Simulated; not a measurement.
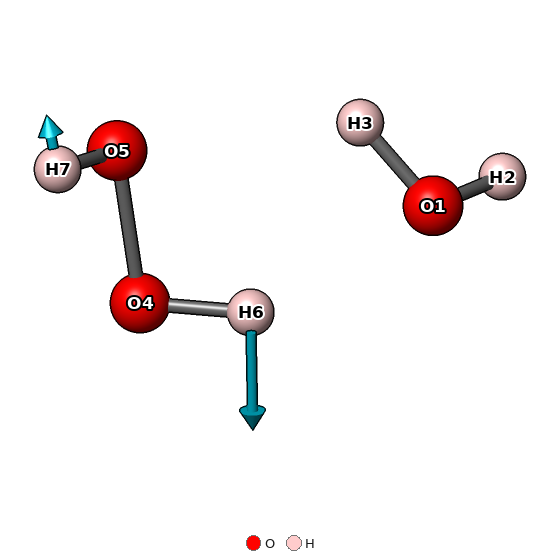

The arrows show one normal mode. Harmonic vibrations computed with RKS PBE0-D4/def2-TZVP at a stationary point of the same level.

> Describe the motion.

Mostly H–O–O bending.

> At what wavenumber does it lie?

1546 cm⁻¹; it is mode 10 of 15 counted from the lowest.

The PBE0-D4/def2-TZVP vibrational analysis behind this (7 atoms in its input) needed 31 s of wall time on 2 threads of Arm Neoverse V2. The host was shared, so the time is rough. The program was a development build.
